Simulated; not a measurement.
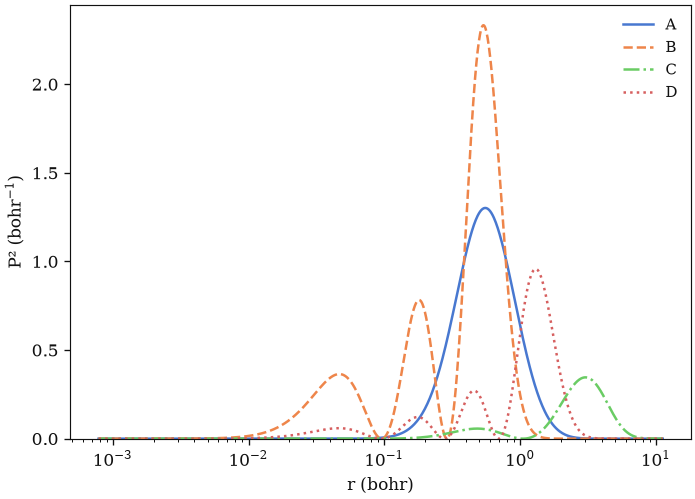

**Figure 1.** The radial probability densities P² of 5p, 4p, 4f and 5f. A is 4f; B is 4p; C is 5f; D is 5p. 4p: outer maximum at 0.537 bohr, ⟨r⟩ = 0.583 bohr, 2 nodes, eigenvalue −329.8 eV; 4f: outer maximum at 0.554 bohr, ⟨r⟩ = 0.781 bohr, 0 nodes, eigenvalue −60.4 eV; 5p: outer maximum at 1.30 bohr, ⟨r⟩ = 1.45 bohr, 3 nodes, eigenvalue −71.3 eV; 5f: outer maximum at 3.03 bohr, ⟨r⟩ = 3.44 bohr, 1 node, eigenvalue −18.3 eV.

# Atomic calculation, with input and output: Gd⁴⁺

- system: Gd⁴⁺ (Z = 64, 60 electrons) in the configuration [Xe] 4f5.5 5f0.5.
- method: scalar-relativistic Kohn-Sham, LDA (Slater exchange, VWN5 correlation), spin-unpolarised, spherical densities, point nucleus (the in-house radial solver)

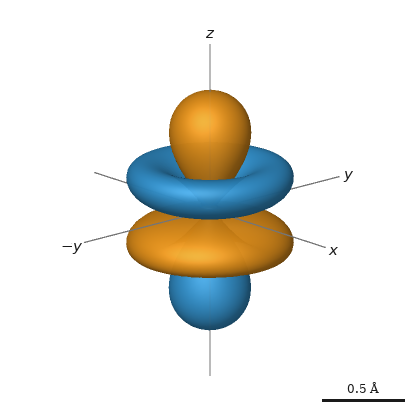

**Figure 2.** The 4f(z³) orbital. The radial function comes from the spherical calculation and is multiplied by a real spherical harmonic; the overall sign is chosen so that the largest lobe of P(r) is positive; at the scalar-relativistic level it is the large component. The surface of constant |ψ| that holds about 80 % of the electron is drawn, orange where ψ is positive and blue where it is negative. It has the nodal plane xy and two cones about z and no radial node. The maximum of P² lies at 0.554 bohr, ⟨r⟩ = 0.781 bohr, 90 % of the charge lies within 1.29 bohr, and the eigenvalue is −60.4 eV, with 5.5 electrons in the shell.

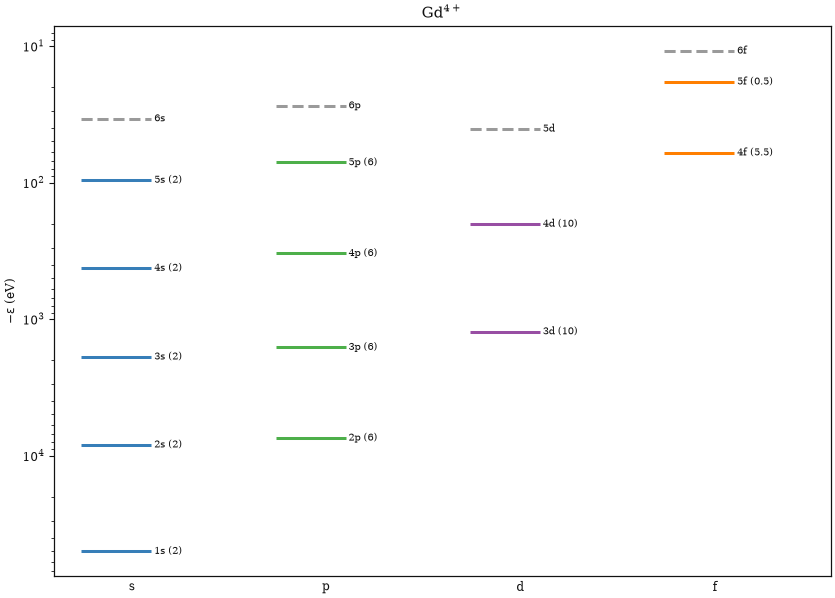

**Figure 3.** The occupied levels and a few empty ones, on a logarithmic scale of binding energy, are drawn (occupations in brackets, empty levels dashed). The highest occupied level is 5f at −18.3 eV. The highest 5 occupied levels, from the top down, are 5f (−18.3 eV), 4f (−60.4 eV), 5p (−71.3 eV), 5s (−95.8 eV), 4d (−201.0 eV). The lowest empty level drawn is 5d at −40.4 eV, below the highest occupied one, so this filling isn't the aufbau one. The order isn't aufbau: the empty 5d, 6s and 6p levels lie under the highest occupied one.

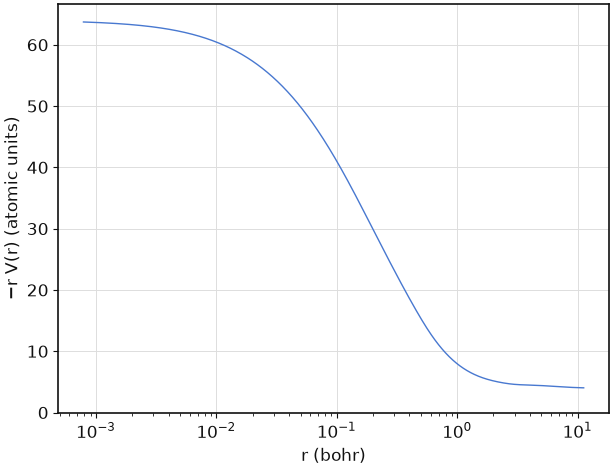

**Figure 4.** The screened charge −r V(r) of the Kohn-Sham potential. Close to the nucleus it reaches 63.7, near the nuclear charge 64. It falls through 34, midway between the nuclear and the ionic charge, at r = 0.16 bohr, and stands at 4.03 at the end of the plot (r = 11 bohr); the net charge is +4. The exact potential would level off one unit above the net charge.

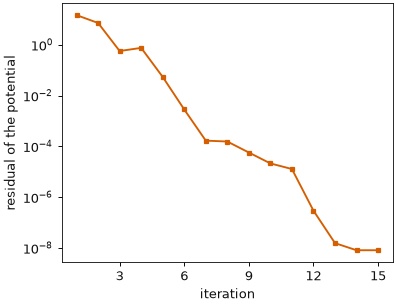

**Figure 5.** Convergence: residual of the potential against the iteration. The residual falls almost steadily, with no more than small rises or pauses. It goes from 15 to 8.1×10⁻⁹ in 15 steps.

Input and output of the run follow.

**Input**
```
Z 64
configuration [Xe] 4f5.5 5f0.5 6s0 5d0 6p0 6f0
relativity scalar-relativistic
functional lda,vwn5
spin unpolarised
nucleus point
c 137.035999084
```

Energies in input and log are in hartree, lengths in bohr.

Launched within a batch (the task file carries these settings):
```bash
python <driver script> task.json out
```

**Output**
```
1s      1   2.0000       -1841.54000710
2s      1   2.0000        -305.77877433
2p      1   6.0000        -272.43903329
3s      1   2.0000         -69.37337388
3p      1   6.0000         -59.04599769
3d      1  10.0000         -45.38125716
4s      1   2.0000         -15.53872627
4p      1   6.0000         -12.12021852
4d      1  10.0000          -7.38773514
4f      1   5.5000          -2.22115351
5s      1   2.0000          -3.52229404
5p      1   6.0000          -2.62012675
5f      1   0.5000          -0.67185866
6s      1   0.0000          -1.25111646
5d      1   0.0000          -1.48642318
6p      1   0.0000          -1.00571763
6f      1   0.0000          -0.39867212
Etot -11259.80787402629
Ekin 12089.436357395502
Encl -27359.079714355437
Eh 4248.87389470468
Exc -239.03841177103445
err 8.118765557169924e-09
it 15
```

**Results in brief**

| quantity | value |
| --- | --- |
| outcome | converged |
| total energy | −11259.8079 hartree |
| kinetic energy | 12089.4364 hartree |
| electron–nucleus energy | −27359.0797 hartree |
| Hartree energy | 4248.8739 hartree |
| exchange–correlation energy | −239.038412 hartree |
| radius at density 0.001 e/bohr³ | 3.64 bohr |
| SCF iterations | 15 |
| hardware | 1 CPU thread, shared host |

The run behind this needed 0.22 s of wall time on one thread (processor not recorded).
